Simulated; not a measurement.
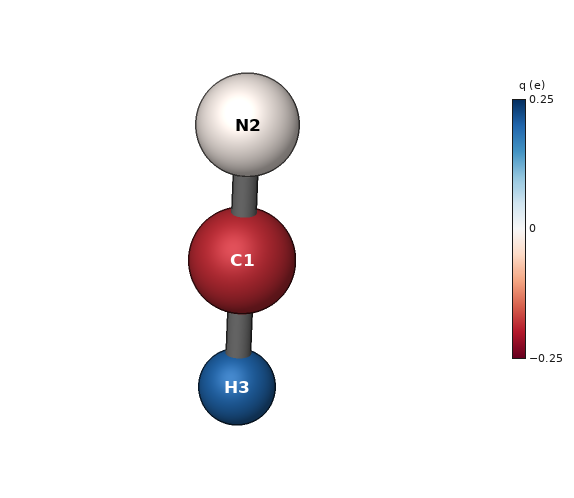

Atoms are coloured by their Mulliken charges. The computed structure is the end point of a PBE0-D4/def2-TZVP optimisation. No frequency run is at hand to confirm it as a minimum. Method: RKS PBE0-D4/def2-TZVP.

Give the Mulliken charges atom by atom.

```json
{"atom": "C1", "value (e)": "−0.19"}
{"atom": "N2", "value (e)": "−0.02"}
{"atom": "H3", "value (e)": "0.20"}
```

Mulliken values depend strongly on the basis set and can even reverse the polarity of a bond.

Cost: the PBE0-D4/def2-TZVP relaxation behind this (3 atoms in its input) needed 1.6 s of wall time on 2 threads of Arm Neoverse V1. The host was shared with other jobs. The program was a development build.
